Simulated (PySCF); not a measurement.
**C₃H₄Cl₂OSi (SMILES O=C(Cl)/C([SiH3])=C\Cl): density, localisation and related maps**

The calculation's input:

```
{"job": {"kind": "uv", "xc": "CAM-B3LYP", "basis": "def2-SVPD", "nstates": 8, "ntriplets": 3}, "charge": 0, "multiplicity": 1}
O      1.585378     2.012720     0.558905
C      0.579267     1.438918     0.296714
Cl    -0.924335     2.381026     0.100180
C      0.322041     0.028809     0.086765
Si    -1.407046    -0.502302    -0.491410
C      1.286402    -0.874949     0.307734
Cl     2.861360    -0.544427     0.855172
H     -1.714324     0.156441    -1.755424
H     -2.376418    -0.215190     0.559745
H     -1.308005    -1.950707    -0.693192
H      1.101105    -1.927668     0.148848
```

Launched as:

```sh
OMP_NUM_THREADS=1 python probes_run.py task.json out
```

Geometry: GFN2-xTB.

All numbers below come from PySCF 2.14.0, CAM-B3LYP/def2-SVPD, SCF density, gas phase.

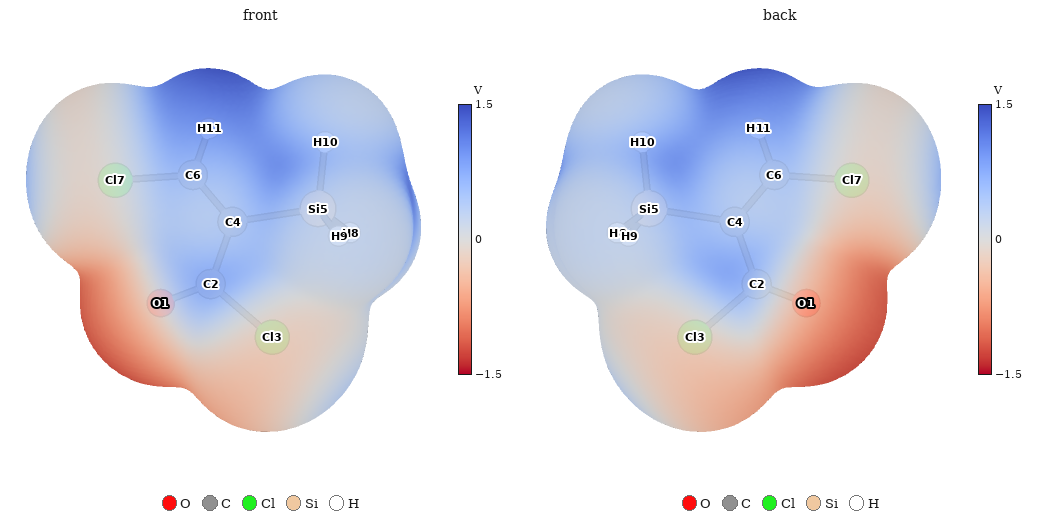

Figure 1. The molecular electrostatic potential painted on the density surface at 0.001 e/bohr³, seen from the front and from behind; red is negative and blue positive.

Q: Where is the surface potential most negative and most positive?

A: The most negative region (about −1.2 V) lies over O1, the most positive (about +1.4 V) over H11. Cl3 shows a σ-hole: about +0.3 V at the tip opposite its bond, against about −0.4 V on its flanks. Cl7 shows a σ-hole: about +0.6 V at the tip opposite its bond, against about −0.2 V on its flanks. O1 is a likely acceptor of a hydrogen bond.

Q: What dipole moment does the calculation give?

A: Its dipole moment is 3.10 D.

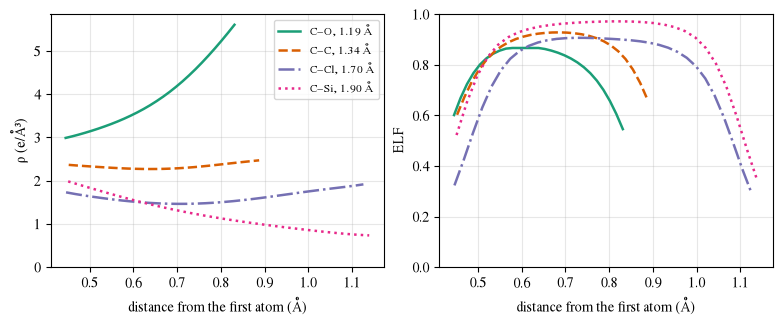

Figure 2. Electron density and electron localisation function along straight lines between neighbouring atoms. The curves leave out the atomic cores.

Q: Compare the contacts.

A: C–O (1.19 Å): the density is about 3.5 e/Å³ at the midpoint; the ELF peaks at about 0.85 between the atoms (a multiple bond).
C–C (1.34 Å): the density is about 2.3 e/Å³ at the midpoint; the ELF peaks at about 0.95 between the atoms (a short, multiple covalent bond).
C–Cl (1.70 Å): ρ is about 1.5 e/Å³ halfway; the ELF peaks at about 0.90 between the atoms; a covalent bond.
C–Si (1.90 Å): ρ is about 0.92 e/Å³ halfway; the ELF peaks at about 1 between the atoms (localised, covalent bonding).

Time and hardware: the TDDFT CAM-B3LYP/def2-SVPD run behind this (11 atoms in its input) needed 55 s of wall time on one thread of Intel Xeon Platinum 8488C, with a peak memory of 0.88 GiB. The host was shared with other jobs, which can slow a run.
